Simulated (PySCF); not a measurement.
## Geometry relaxation, with input and output: SF6

The run: geometry relaxation of SF6 (sulfur hexafluoride). Method and program: PBE0-D3(BJ)/def2-SVP geometry optimisation, gas phase (PySCF 2.14.0).

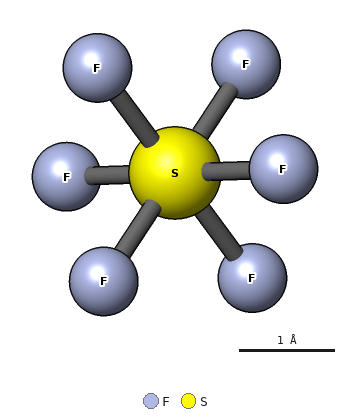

Figure 1. The structure as given in the input (ball-and-stick view, seen at a tilt). Bond lengths as drawn: F–S 1.59 Å.

Key numbers

| quantity | value |
| --- | --- |
| outcome | converged |
| total energy | −995.839708 hartree |
| dipole moment | 0.00 D |
| point group | Oh |
| hardware | 1 CPU thread, shared host |
| wall time | 2.3 min |
| peak memory | 0.43 GiB |

Input
```
{"job": {"xc": "PBE0", "basis": "def2-SVP", "d3": "d3bj", "grid": 1, "kind": "geom"}, "charge": 0, "multiplicity": 1}
F     -0.386981    -1.109184    -0.949217
S      0.001018     0.001359     0.120814
F      1.541434    -0.223085    -0.204830
F      0.077879    -1.114920     1.251110
F     -0.075128     1.117418    -1.009692
F      0.387962     1.112677     1.190987
F     -1.539516     0.225544     0.446265
```

The first line tells a small driver script what to run in PySCF; the rest is the geometry in Å.

Launched with:
```bash
OMP_NUM_THREADS=1 python <driver script> task.json out
```

Log
```
step   0  E = -995.83923268  max force = 0.007653
step   1  E = -995.83845167  max force = 0.012405
step   2  E = -995.83904826  max force = 0.010130
step   3  E = -995.83925509  max force = 0.007405
step   4  E = -995.83924661  max force = 0.007440
step   5  E = -995.83936728  max force = 0.006352
step   6  E = -995.83937915  max force = 0.007105
step   7  E = -995.83941565  max force = 0.006584
step   8  E = -995.83941075  max force = 0.006317
step   9  E = -995.83943449  max force = 0.006342
step  10  E = -995.83946092  max force = 0.006067
step  11  E = -995.83947419  max force = 0.006196
step  12  E = -995.83950181  max force = 0.005629
step  13  E = -995.83955867  max force = 0.004719
step  14  E = -995.83960672  max force = 0.003578
step  15  E = -995.83962120  max force = 0.003780
step  16  E = -995.83966974  max force = 0.002405
step  17  E = -995.83967972  max force = 0.002119
step  18  E = -995.83968622  max force = 0.001625
step  19  E = -995.83969826  max force = 0.001354
step  20  E = -995.83969932  max force = 0.001087
step  21  E = -995.83970582  max force = 0.000588
step  22  E = -995.83970799  max force = 0.000385
optimisation converged
```

Trajectory as extended XYZ (Å, eV, eV/Å), 23 frames, from step=0 to step=22
```
7
Properties=species:S:1:pos:R:3:forces:R:3 step=0 energy=-27098.16577
F    -0.3870   -1.1092   -0.9492    0.1216   0.2776   0.2661
S     0.0010    0.0014    0.1208   -0.0027   0.0068   0.0032
F     1.5414   -0.2231   -0.2048   -0.3925   0.0689   0.0878
F     0.0779   -1.1149    1.2511   -0.0083   0.2951  -0.2883
F    -0.0751    1.1174   -1.0097    0.0036  -0.2893   0.2895
F     0.3880    1.1127    1.1910   -0.1153  -0.2935  -0.2748
F    -1.5395    0.2255    0.4463    0.3935  -0.0656  -0.0834
7
Properties=species:S:1:pos:R:3:forces:R:3 step=1 energy=-27098.14452
F     0.1153    1.2150   -0.8775   -0.1286  -0.0944  -0.6379
S    -0.0044    0.0004    0.1161    0.3051   0.0560   0.2606
F    -1.5070   -0.2358   -0.2837   -0.2956   0.3440  -0.1477
F    -0.4223    1.0284    1.2299   -0.4468  -0.0488   0.4990
F     0.4405   -1.0116   -1.0021    0.1005  -0.0213  -0.4064
F    -0.1162   -1.1916    1.1373   -0.0171  -0.1790   0.3647
F     1.5003    0.2050    0.5253    0.4825  -0.0566   0.0678
7
Properties=species:S:1:pos:R:3:forces:R:3 step=2 energy=-27098.16076
F     0.1105    1.2053   -0.8864    0.0041   0.0101  -0.5209
S    -0.0022   -0.0027    0.1161    0.1754   0.2336   0.2621
F    -1.5095   -0.2096   -0.2821   -0.2419  -0.0441  -0.1744
F    -0.4324    1.0159    1.2338   -0.2598   0.0898   0.4782
F     0.4471   -1.0147   -1.0004   -0.0218  -0.0459  -0.3651
F    -0.1090   -1.1932    1.1394   -0.1026  -0.2118   0.2519
F     1.5017    0.2089    0.5251    0.4466  -0.0317   0.0681
7
Properties=species:S:1:pos:R:3:forces:R:3 step=3 energy=-27098.16638
F     0.1082    1.1988   -0.8962    0.0455   0.1960  -0.2379
S    -0.0019    0.0031    0.1211    0.1629  -0.0916  -0.0264
F    -1.5018   -0.2099   -0.3014   -0.3808   0.0459   0.1263
F    -0.4329    1.0063    1.2525   -0.2465   0.2154   0.1859
F     0.4365   -1.0112   -0.9976    0.1727  -0.1577  -0.3567
F    -0.1073   -1.1862    1.1462   -0.1342  -0.2641   0.2136
F     1.5053    0.2089    0.5208    0.3804   0.0561   0.0952
7
Properties=species:S:1:pos:R:3:forces:R:3 step=4 energy=-27098.16615
F     0.1206    1.1970   -0.9053   -0.0979   0.1679  -0.1431
S     0.0011    0.0058    0.1165   -0.0060  -0.2483   0.2393
F    -1.5070   -0.2097   -0.2747   -0.3020   0.0780  -0.3055
F    -0.4464    1.0012    1.2484   -0.0070   0.3826   0.1849
F     0.4427   -1.0075   -1.0020    0.0527  -0.1443  -0.3508
F    -0.1117   -1.1848    1.1392    0.0283  -0.3472   0.2726
F     1.5069    0.2078    0.5234    0.3319   0.1113   0.1026
7
Properties=species:S:1:pos:R:3:forces:R:3 step=5 energy=-27098.16944
F     0.1129    1.1942   -0.9020    0.0405   0.2047  -0.2085
S     0.0011    0.0017    0.1191   -0.0102  -0.0143   0.0888
F    -1.5066   -0.1985   -0.2814   -0.3034  -0.1393  -0.1715
F    -0.4465    1.0034    1.2455   -0.0020   0.2842   0.2850
F     0.4441   -1.0096   -1.0006    0.0295  -0.1588  -0.3256
F    -0.1059   -1.1898    1.1415   -0.0810  -0.2661   0.2209
F     1.5071    0.2084    0.5235    0.3267   0.0897   0.1109
7
Properties=species:S:1:pos:R:3:forces:R:3 step=6 energy=-27098.16976
F     0.1107    1.1949   -0.9010    0.0418   0.2402  -0.1725
S    -0.0003    0.0036    0.1217    0.0717  -0.1233  -0.0575
F    -1.5030   -0.2065   -0.2928   -0.3653  -0.0007   0.0221
F    -0.4396    1.0061    1.2507   -0.1210   0.2325   0.1978
F     0.4383   -1.0079   -0.9997    0.1411  -0.1942  -0.3321
F    -0.1068   -1.1882    1.1438   -0.1013  -0.2464   0.2318
F     1.5069    0.2078    0.5227    0.3332   0.0920   0.1104
7
Properties=species:S:1:pos:R:3:forces:R:3 step=7 energy=-27098.17075
F     0.1125    1.1953   -0.9009    0.0140   0.2079  -0.2010
S    -0.0001    0.0030    0.1205    0.0620  -0.0876   0.0124
F    -1.5051   -0.2070   -0.2857   -0.3282  -0.0036  -0.0817
F    -0.4404    1.0081    1.2469   -0.1031   0.2183   0.2455
F     0.4412   -1.0073   -1.0010    0.0911  -0.1795  -0.3276
F    -0.1080   -1.1899    1.1413   -0.0744  -0.2372   0.2505
F     1.5063    0.2076    0.5245    0.3386   0.0817   0.1018
7
Properties=species:S:1:pos:R:3:forces:R:3 step=8 energy=-27098.17062
F     0.1116    1.1908   -0.9064    0.0407   0.2545  -0.1336
S     0.0004    0.0025    0.1201    0.0330  -0.0596   0.0344
F    -1.5068   -0.1990   -0.2831   -0.3002  -0.1117  -0.1162
F    -0.4426    1.0036    1.2492   -0.0525   0.2791   0.2164
F     0.4445   -1.0071   -1.0013    0.0378  -0.1964  -0.3011
F    -0.1070   -1.1906    1.1410   -0.0837  -0.2517   0.2137
F     1.5062    0.2095    0.5259    0.3249   0.0858   0.0865
7
Properties=species:S:1:pos:R:3:forces:R:3 step=9 energy=-27098.17127
F     0.1118    1.1922   -0.9048    0.0279   0.2413  -0.1479
S     0.0000    0.0029    0.1205    0.0519  -0.0822   0.0092
F    -1.5062   -0.2032   -0.2842   -0.3099  -0.0518  -0.0917
F    -0.4408    1.0063    1.2486   -0.0838   0.2420   0.2170
F     0.4431   -1.0064   -1.0016    0.0643  -0.1966  -0.3046
F    -0.1079   -1.1907    1.1409   -0.0765  -0.2357   0.2304
F     1.5062    0.2087    0.5260    0.3261   0.0831   0.0875
7
Properties=species:S:1:pos:R:3:forces:R:3 step=10 energy=-27098.17199
F     0.1125    1.1953   -0.9010    0.0362   0.1968  -0.1852
S     0.0010    0.0027    0.1211   -0.0028  -0.0746  -0.0228
F    -1.5051   -0.2056   -0.2843   -0.3120  -0.0345  -0.0937
F    -0.4442    1.0089    1.2456   -0.0302   0.1928   0.2554
F     0.4409   -1.0072   -1.0023    0.0900  -0.1683  -0.2926
F    -0.1074   -1.1909    1.1420   -0.0618  -0.2034   0.2304
F     1.5085    0.2066    0.5244    0.2807   0.0912   0.1085
7
Properties=species:S:1:pos:R:3:forces:R:3 step=11 energy=-27098.17235
F     0.1114    1.1954   -0.9005    0.0167   0.1776  -0.2110
S    -0.0007    0.0017    0.1205    0.0938  -0.0143   0.0115
F    -1.5069   -0.2070   -0.2852   -0.2764  -0.0164  -0.0683
F    -0.4379    1.0110    1.2455   -0.1346   0.1534   0.2516
F     0.4430   -1.0073   -1.0026    0.0593  -0.1591  -0.2820
F    -0.1086   -1.1925    1.1412   -0.0774  -0.1858   0.2195
F     1.5059    0.2086    0.5264    0.3186   0.0447   0.0787
7
Properties=species:S:1:pos:R:3:forces:R:3 step=12 energy=-27098.17310
F     0.1117    1.1923   -0.9057    0.0185   0.2231  -0.1165
S    -0.0002    0.0028    0.1208    0.0685  -0.0817  -0.0037
F    -1.5070   -0.2045   -0.2851   -0.2718  -0.0281  -0.0641
F    -0.4393    1.0074    1.2498   -0.0991   0.2081   0.1754
F     0.4432   -1.0061   -1.0030    0.0603  -0.1814  -0.2581
F    -0.1088   -1.1915    1.1417   -0.0658  -0.2021   0.1971
F     1.5067    0.2094    0.5269    0.2895   0.0621   0.0698
7
Properties=species:S:1:pos:R:3:forces:R:3 step=13 energy=-27098.17464
F     0.1119    1.1958   -0.9023    0.0413   0.1523  -0.1456
S     0.0013    0.0022    0.1207   -0.0177  -0.0485   0.0009
F    -1.5067   -0.2049   -0.2840   -0.2427  -0.0435  -0.0896
F    -0.4440    1.0091    1.2466   -0.0149   0.1617   0.2093
F     0.4422   -1.0081   -1.0043    0.0611  -0.1245  -0.2220
F    -0.1084   -1.1918    1.1433   -0.0419  -0.1632   0.1689
F     1.5098    0.2076    0.5254    0.2147   0.0659   0.0780
7
Properties=species:S:1:pos:R:3:forces:R:3 step=14 energy=-27098.17595
F     0.1161    1.1929   -0.9047   -0.0348   0.1770  -0.0922
S    -0.0003    0.0018    0.1222    0.0743  -0.0278  -0.0814
F    -1.5091   -0.2055   -0.2840   -0.1822  -0.0214  -0.0468
F    -0.4438    1.0108    1.2485   -0.0307   0.1043   0.1519
F     0.4415   -1.0058   -1.0066    0.0459  -0.1539  -0.1568
F    -0.1074   -1.1946    1.1440   -0.0564  -0.0986   0.1300
F     1.5093    0.2102    0.5260    0.1840   0.0204   0.0954
7
Properties=species:S:1:pos:R:3:forces:R:3 step=15 energy=-27098.17635
F     0.1114    1.1946   -0.9057    0.0142   0.1427  -0.0775
S    -0.0001    0.0023    0.1206    0.0616  -0.0574   0.0093
F    -1.5086   -0.2066   -0.2866   -0.1809   0.0017  -0.0297
F    -0.4383    1.0092    1.2511   -0.0957   0.1380   0.1091
F     0.4434   -1.0075   -1.0058    0.0440  -0.1123  -0.1624
F    -0.1105   -1.1924    1.1442   -0.0376  -0.1362   0.1166
F     1.5089    0.2102    0.5275    0.1944   0.0235   0.0346
7
Properties=species:S:1:pos:R:3:forces:R:3 step=16 energy=-27098.17767
F     0.1100    1.1935   -0.9080    0.0476   0.1237  -0.0141
S     0.0011    0.0021    0.1217   -0.0073  -0.0446  -0.0534
F    -1.5097   -0.2059   -0.2840   -0.1237  -0.0169  -0.0302
F    -0.4405    1.0126    1.2502   -0.0261   0.0609   0.0861
F     0.4446   -1.0059   -1.0088    0.0276  -0.0973  -0.0807
F    -0.1110   -1.1955    1.1443   -0.0118  -0.0542   0.0798
F     1.5117    0.2090    0.5300    0.0936   0.0283   0.0126
7
Properties=species:S:1:pos:R:3:forces:R:3 step=17 energy=-27098.17794
F     0.1134    1.1968   -0.9042    0.0098   0.0731  -0.0677
S     0.0012    0.0014    0.1208   -0.0082  -0.0091  -0.0017
F    -1.5101   -0.2057   -0.2842   -0.1048  -0.0260  -0.0571
F    -0.4442    1.0109    1.2489    0.0101   0.0738   0.1090
F     0.4431   -1.0090   -1.0083    0.0203  -0.0564  -0.0881
F    -0.1094   -1.1941    1.1462   -0.0164  -0.0687   0.0601
F     1.5124    0.2095    0.5264    0.0892   0.0133   0.0456
7
Properties=species:S:1:pos:R:3:forces:R:3 step=18 energy=-27098.17812
F     0.1147    1.1958   -0.9069   -0.0355   0.0727  -0.0092
S    -0.0003    0.0018    0.1206    0.0754  -0.0277   0.0120
F    -1.5115   -0.2061   -0.2879   -0.0561   0.0071   0.0027
F    -0.4410    1.0086    1.2542   -0.0481   0.0836   0.0073
F     0.4429   -1.0094   -1.0086    0.0103  -0.0479  -0.0522
F    -0.1099   -1.1932    1.1479   -0.0274  -0.0667   0.0094
F     1.5114    0.2124    0.5262    0.0815  -0.0211   0.0299
7
Properties=species:S:1:pos:R:3:forces:R:3 step=19 energy=-27098.17844
F     0.1137    1.1967   -0.9057   -0.0140   0.0571  -0.0303
S     0.0003    0.0015    0.1207    0.0419  -0.0112   0.0054
F    -1.5113   -0.2066   -0.2864   -0.0600   0.0008  -0.0151
F    -0.4417    1.0106    1.2518   -0.0287   0.0564   0.0429
F     0.4432   -1.0093   -1.0090    0.0104  -0.0400  -0.0519
F    -0.1101   -1.1941    1.1473   -0.0193  -0.0504   0.0214
F     1.5121    0.2111    0.5268    0.0696  -0.0126   0.0276
7
Properties=species:S:1:pos:R:3:forces:R:3 step=20 energy=-27098.17847
F     0.1135    1.1968   -0.9068    0.0120   0.0362   0.0139
S     0.0015    0.0015    0.1212   -0.0296  -0.0126  -0.0243
F    -1.5116   -0.2045   -0.2857   -0.0246  -0.0317  -0.0179
F    -0.4460    1.0107    1.2519    0.0559   0.0331   0.0206
F     0.4431   -1.0098   -1.0101    0.0035  -0.0159  -0.0101
F    -0.1092   -1.1948    1.1484   -0.0108  -0.0152  -0.0095
F     1.5149    0.2100    0.5265   -0.0063   0.0061   0.0273
7
Properties=species:S:1:pos:R:3:forces:R:3 step=21 energy=-27098.17865
F     0.1134    1.1975   -0.9062    0.0049   0.0278   0.0069
S     0.0012    0.0017    0.1212   -0.0140  -0.0224  -0.0227
F    -1.5115   -0.2066   -0.2862   -0.0263  -0.0012  -0.0093
F    -0.4444    1.0118    1.2518    0.0302   0.0196   0.0179
F     0.4429   -1.0096   -1.0102    0.0112  -0.0138  -0.0131
F    -0.1099   -1.1948    1.1481   -0.0065  -0.0122  -0.0017
F     1.5145    0.2098    0.5269    0.0004   0.0021   0.0220
7
Properties=species:S:1:pos:R:3:forces:R:3 step=22 energy=-27098.17871
F     0.1116    1.1982   -0.9064    0.0198  -0.0009   0.0075
S     0.0010    0.0015    0.1208   -0.0047  -0.0052  -0.0008
F    -1.5124   -0.2071   -0.2861    0.0010   0.0045  -0.0038
F    -0.4421    1.0135    1.2515    0.0057  -0.0125   0.0091
F     0.4445   -1.0102   -1.0100   -0.0074   0.0091  -0.0111
F    -0.1106   -1.1956    1.1473   -0.0112   0.0027   0.0013
F     1.5142    0.2094    0.5283   -0.0032   0.0024  -0.0020
```

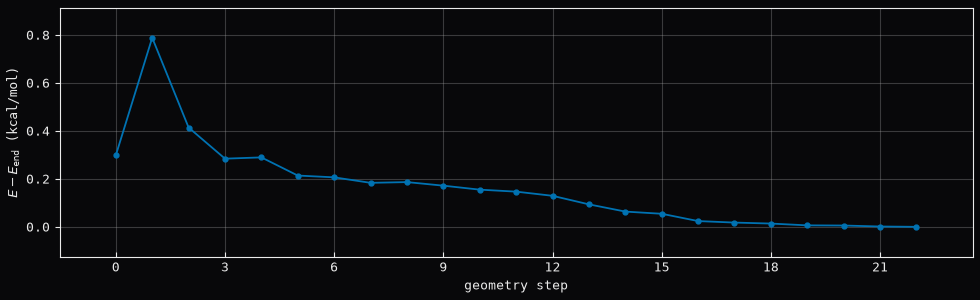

Figure 2. Progress of the relaxation, step by step (steps are counted from 0). After 22 geometry steps the energy has fallen by 0.30 kcal/mol. The largest force component goes from 0.39 to 0.02 eV/Å. The largest moves after the best rigid fit, 0.010 Å, are those of F3, F4, F5, F6 and F7. S stays in place. Among the contacts that change: F1–S2 1.590 → 1.581 Å. (Atoms are counted from 1 in the order of the input.)

Hardware: one thread of Arm Neoverse N1. The machine was shared with other jobs.
